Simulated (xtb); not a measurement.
# CH6BNS (SMILES CB(N)S): GFN0-xTB

What is the energy change on altering one bond length of CH6BNS at GFN0-xTB? 

The results are computed with xtb 6.7.1.

15 further runs of the same task are left out: 15 set aside as unsound or not needed.

### Step 1. The system as given

The species is CH6BNS (10 atoms), meant as a singlet with charge 0. As SMILES, `CB(N)S`. Geometry: relaxed at PBE0-D4/def2-TZVP. This is one conformer, not always the lowest.

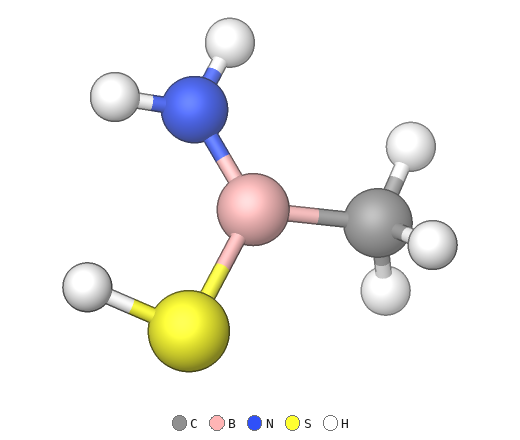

The structure, seen from a chosen angle (carbon grey, boron pink, nitrogen blue, sulfur yellow, hydrogen white).

### Step 2. Energy and gradient at GFN0-xTB

detailed.inp

```
$chrg 0
$spin 0
$end
```

struc.xyz

```xyz
10
start
C     -1.111500     0.588600    -0.593000
B      0.213000    -0.098400    -0.096700
N      0.460300    -0.315600     1.261000
S      1.413000    -0.599800    -1.381900
H     -0.893600     1.492900    -1.168800
H     -1.774100     0.868200     0.230100
H     -1.669900    -0.074100    -1.260900
H      1.288600    -0.750600     1.627000
H     -0.199100    -0.039600     1.968000
H      2.356400    -1.123000    -0.581800
```

Run with:

```console
xtb struc.xyz --grad --json --gfn 0 --input detailed.inp -P 1 | tee xtb.out
```

The log of the run (excerpt; [...] marks lines left out):

```text
* xtb version 6.7.1
[...]
          :  # basis functions                  34          :
[...]
          :  # electrons                        24          :
[...]
 Zeroth order Hamiltonian       ...        0 min,  0.000 sec ( 11.461%)
[...]
         ::                     SUMMARY                     ::
         :::::::::::::::::::::::::::::::::::::::::::::::::::::
         :: total energy             -13.031640345850 Eh    ::
         :: gradient norm              0.023498850285 Eh/a0 ::
         :: HOMO-LUMO gap              5.458288126587 eV    ::
         ::.................................................::
         :: H0 energy                -13.097087263798 Eh    ::
         :: repulsion energy           0.157295763781 Eh    ::
         :: electrostat energy        -0.068413017550 Eh    ::
         :: -> Gsolv                   0.000000000000 Eh    ::
         ::    -> Gsasa                0.000000000000 Eh    ::
         ::    -> Gshift               0.000000000000 Eh    ::
         :: dispersion energy         -0.002250003007 Eh    ::
         :: short-range corr.         -0.021185825276 Eh    ::
         :: add. restraining           0.000000000000 Eh    ::
         :: total charge              -0.000000000000 e     ::
         :::::::::::::::::::::::::::::::::::::::::::::::::::::
[...]
        12        2.0000           -0.4139439             -11.2640 (HOMO)
        13                         -0.2133555              -5.8057 (LUMO)
[...]
     #   Z          covCN         q      C6AA      α(0)
     1   6 C        3.680    -0.261    29.086     7.812
     2   5 B        2.638     0.174    32.301     9.328
     3   7 N        2.569    -1.073    54.591    11.061
     4  16 S        1.835    -0.043   140.277    19.970
     5   1 H        0.924     0.108     1.712     2.046
     6   1 H        0.924     0.123     1.591     1.972
     7   1 H        0.924     0.108     1.711     2.045
     8   1 H        0.860     0.389     0.499     1.107
     9   1 H        0.860     0.391     0.495     1.102
    10   1 H        0.922     0.084     1.939     2.177
[...]
     #   Z sym  total        # sym  WBO       # sym  WBO       # sym  WBO
 ---------------------------------------------------------------------------
     1   6 C    3.909 --     6 H    0.981     5 H    0.972     7 H    0.972
                             2 B    0.955
     2   5 B    3.110 --     3 N    1.150     4 S    0.977     1 C    0.955
     3   7 N    3.113 --     2 B    1.150     9 H    0.961     8 H    0.960
     4  16 S    1.996 --     2 B    0.977    10 H    0.962
     5   1 H    0.984 --     1 C    0.972
     6   1 H    0.981 --     1 C    0.981
     7   1 H    0.984 --     1 C    0.972
     8   1 H    0.973 --     3 N    0.960
     9   1 H    0.971 --     3 N    0.961
    10   1 H    0.975 --     4 S    0.962
 ---------------------------------------------------------------------------
[...]
          | TOTAL ENERGY              -13.031640345850 Eh   |
          | GRADIENT NORM               0.023498850285 Eh/α |
          | HOMO-LUMO GAP               5.458288126587 eV   |
           -------------------------------------------------
[...]
```

Standard error:

```text
normal termination of xtb
```

It took 0.029 s on 1 thread of Intel Xeon Platinum 8488C (Sapphire Rapids), shared host.

### Step 3. The distorted shape, same level

mol.xyz

```xyz
10
CH6BNS
C     -0.94400100     0.78738600    -0.39265500
B      0.38049900     0.10038600     0.10364500
N      0.62779900    -0.11681400     1.46134500
S      1.58049900    -0.40101400    -1.18155500
H     -0.72610100     1.69168600    -0.96845500
H     -1.60660100     1.06698600     0.43044500
H     -1.66990000    -0.07410000    -1.26090000
H      1.45609900    -0.55181400     1.82734500
H     -0.03160100     0.15918600     2.16834500
H      2.52389900    -0.92421400    -0.38145500
```

Run with:

```console
xtb mol.xyz --grad --gfn0 --parallel 1 | tee out.txt
```

The log of the run (excerpt; [...] marks lines left out):

```text
* xtb version 6.7.1
[...]
          :  # basis functions                  34          :
[...]
          :  # electrons                        24          :
[...]
 Zeroth order Hamiltonian       ...        0 min,  0.000 sec ( 11.147%)
[...]
         ::                     SUMMARY                     ::
         :::::::::::::::::::::::::::::::::::::::::::::::::::::
         :: total energy             -12.997268040544 Eh    ::
         :: gradient norm              0.092612391898 Eh/a0 ::
         :: HOMO-LUMO gap              5.005445398790 eV    ::
         ::.................................................::
         :: H0 energy                -13.044611099267 Eh    ::
         :: repulsion energy           0.140214631019 Eh    ::
         :: electrostat energy        -0.069049574805 Eh    ::
         :: -> Gsolv                   0.000000000000 Eh    ::
         ::    -> Gsasa                0.000000000000 Eh    ::
         ::    -> Gshift               0.000000000000 Eh    ::
         :: dispersion energy         -0.002394337512 Eh    ::
         :: short-range corr.         -0.021427659979 Eh    ::
         :: add. restraining           0.000000000000 Eh    ::
         :: total charge              -0.000000000000 e     ::
         :::::::::::::::::::::::::::::::::::::::::::::::::::::
[...]
        12        2.0000           -0.4139083             -11.2630 (HOMO)
        13                         -0.2299616              -6.2576 (LUMO)
[...]
     #   Z          covCN         q      C6AA      α(0)
     1   6 C        3.233    -0.270    36.297     9.757
     2   5 B        2.638     0.181    32.122     9.302
     3   7 N        2.569    -1.073    54.554    11.057
     4  16 S        1.835    -0.040   140.153    19.961
     5   1 H        0.924     0.121     1.606     1.982
     6   1 H        0.924     0.136     1.494     1.911
     7   1 H        0.477     0.081     3.216     3.098
     8   1 H        0.860     0.389     0.499     1.107
     9   1 H        0.860     0.392     0.495     1.102
    10   1 H        0.922     0.084     1.942     2.179
[...]
          | TOTAL ENERGY              -12.997268040544 Eh   |
          | GRADIENT NORM               0.092612391898 Eh/α |
          | HOMO-LUMO GAP               5.005445398790 eV   |
           -------------------------------------------------
[...]
```

Standard error:

```text
normal termination of xtb
```

Wall time 0.029 s (1 thread of Intel Xeon Platinum 8488C (Sapphire Rapids), shared host).

### Step 4. Outcome

Level: GFN0-xTB.

| quantity | value |
| --- | --- |
| first shape: total energy | -13.03164 Eh |
| first shape: dipole moment | 3.32 D |
| first shape: HOMO energy | -11.26 eV |
| first shape: LUMO energy | -5.81 eV |
| first shape: HOMO–LUMO gap | 5.46 eV |
| first shape: dispersion energy | -5.91 kJ/mol |
| first shape: largest force on an atom | 0.775 eV/Å |
| first shape: mean polarisability (D4 model) | 58.6 bohr³ |
| distorted shape: total energy | -12.99727 Eh |
| distorted shape: dipole moment | 3.73 D |
| distorted shape: HOMO energy | -11.26 eV |
| distorted shape: LUMO energy | -6.26 eV |
| distorted shape: HOMO–LUMO gap | 5.01 eV |
| distorted shape: dispersion energy | -6.29 kJ/mol |
| distorted shape: largest force on an atom | 3.793 eV/Å |
| distorted shape: mean polarisability (D4 model) | 61.5 bohr³ |
| energy change with the C1–H7 bond stretched from 1.094 to 1.422 Å | 0.935 eV |

**Reading.** With the C1–H7 bond stretched from 1.094 to 1.422 Å the energy rises by 0.94 eV (90.2 kJ/mol). The first shape isn't relaxed at this level, so the change isn't measured from a minimum. The largest force (first shape) is 0.78 eV/Å: the shape isn't a stationary point for this species at this level.
